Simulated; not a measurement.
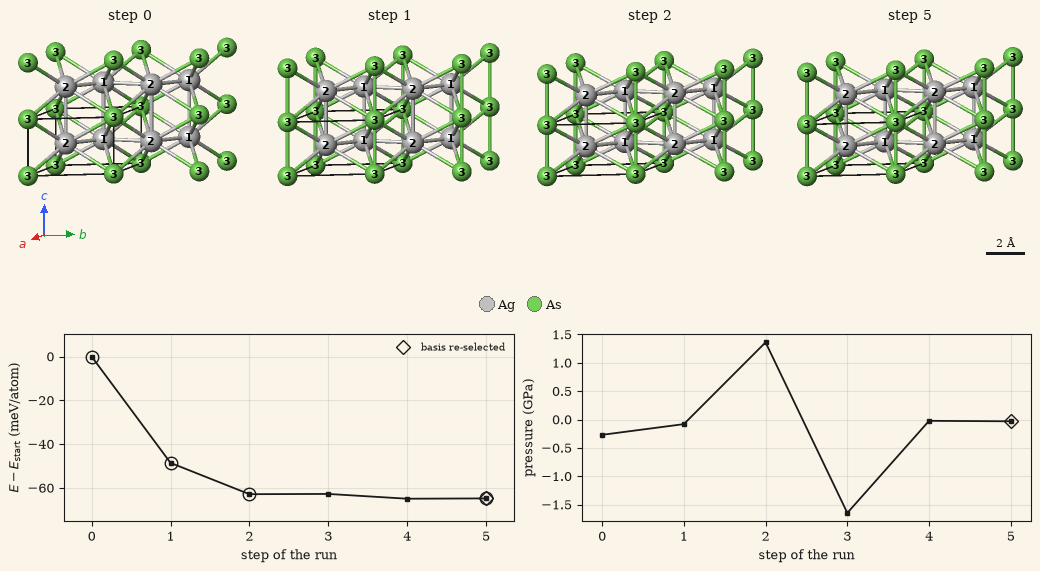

Frames of a relaxation of crystalline Ag$_{2}$As (a generated structure, set up in P6/mmm) (coarse preliminary run), marked on the history of the run. Style: ball-and-stick. Shown: the cell of the calculation, repeated 1 × 2 × 2 with one cell outlined, slightly off an axis.

Computed with DFT PBE, scalar-relativistic, plane waves, PAW. (plane-wave cutoff 420 eV; k-point mesh 6 × 6 × 6; occupations gaussian; smearing width 0.1 eV; no spin polarisation; cell and atoms relaxed; force threshold 0.04 eV/Å; at most 70 steps)

What happens along the run?

Answer. The energy falls by 64.8 meV per atom in 4 accepted moves (5 points after the start). All forces vanish by symmetry, so only the cell relaxes. The pressure goes from −0.27 to −0.03 GPa. At 1 point the geometry stayed and the basis and grid were re-selected for the new cell (energy shift of 0.1 meV per atom at most each time). The atoms keep their places relative to the cell (all moves are under 0.005 Å). The volume changes by −1.9 %, with a = b 4.675 → 4.838 Å (+3.5 %), c 3.053 → 2.797 Å (−8.4 %). Some distances before and after: Ag1–Ag1 3.053 → 2.797 Å, As3–As3 3.053 → 2.797 Å, Ag1–Ag2 2.699 → 2.793 Å, Ag1–As3 3.101 → 3.124 Å. The space group stays P6/mmm (No. 191). Cost: 18 s on 1 thread of Arm Neoverse V1 (shared host), peak memory 0.36 GiB. Energy changes below include the shifts from bases selected anew. From step 0 to 1: volume −1.6 %, energy −48.6 meV per atom. From step 1 to 2: volume −1.7 %, energy −14.3 meV per atom. From step 2 to 5: volume +1.5 %, energy −1.9 meV per atom.
